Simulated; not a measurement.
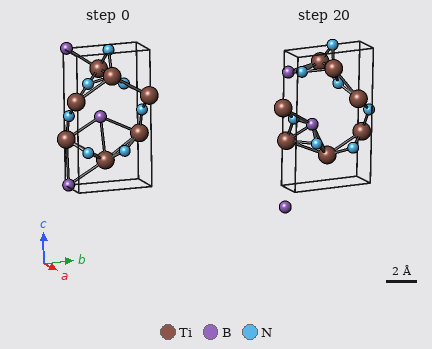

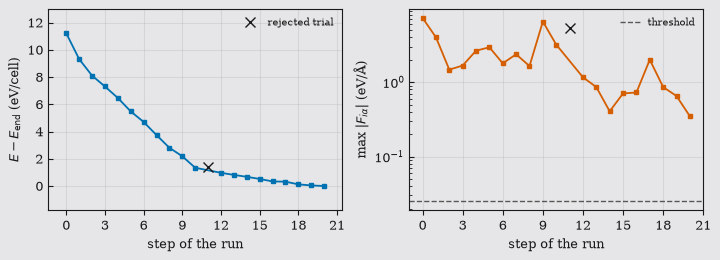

First and last geometry of a relaxation of a crystal of Ti₂BN₃ (a generated structure, set up in P1) (coarse preliminary run), with the history of the run. Style: ball-and-stick. Shown: the cell of the calculation, slightly off an axis.

The calculation used an electronic-structure code, DFT PBE, scalar-relativistic, plane waves, PAW. Settings: plane-wave cutoff 420 eV; k-point mesh 8 × 4 × 4; occupations gaussian; smearing width 0.2 eV; no spin polarisation; cell and atoms relaxed; force threshold 0.025 eV/Å; at most 60 steps.

**Did the run converge, and what did it change?**

The run was cut off at its time limit before the relaxation converged, so the last structure is only a point on the way. A B atom moves most relative to the cell: 1.56 Å along [−1 0 −2]. Largest moves by element: B 1.56 Å, Ti 0.98 Å, N 0.96 Å. The drawn cell changes as follows: a 2.717 → 2.738 Å (+0.8 %), b 5.281 → 5.447 Å (+3.1 %), c 9.412 → 9.303 Å (−1.2 %), α 89.1° → 85.4°, β 92.7° → 90.1°; the volume changes by +2.5 %. Some distances before and after: B–Ti 3.992 → 2.320 Å, B–Ti 3.059 → 4.562 Å, B–N 2.916 → 1.479 Å, B–N 2.813 → 1.408 Å. New bonds form: B–N (2.65 → 1.47 Å), B–N (2.70 → 1.41 Å), B–N (2.81 → 1.41 Å), B–N (2.92 → 1.48 Å). Bonds break: N–Ti (1.86 → 3.14 Å), N–Ti (2.30 → 3.15 Å), Ti–Ti (3.04 → 4.43 Å). Bond angles that change, for instance: Ti–N–Ti 113.6° → 89.1°, Ti–N–Ti 171.7° → 150.7°, Ti–N–Ti 111.6° → 92.9°. The space group stays P1 (No. 1). The energy falls by 11.224 eV per cell of the calculation in 19 accepted moves (20 points after the start). The largest force component goes from 7.3 to 0.35 eV/Å. Pressure: 10.98 GPa at the start and 0.44 GPa at the end. The line search rejected the trial step at point 11 of the run. The run took 9.7 min on 1 thread of Intel(R) Xeon(R) 6975P-C (Granite Rapids) (shared host), peak memory 0.68 GiB.
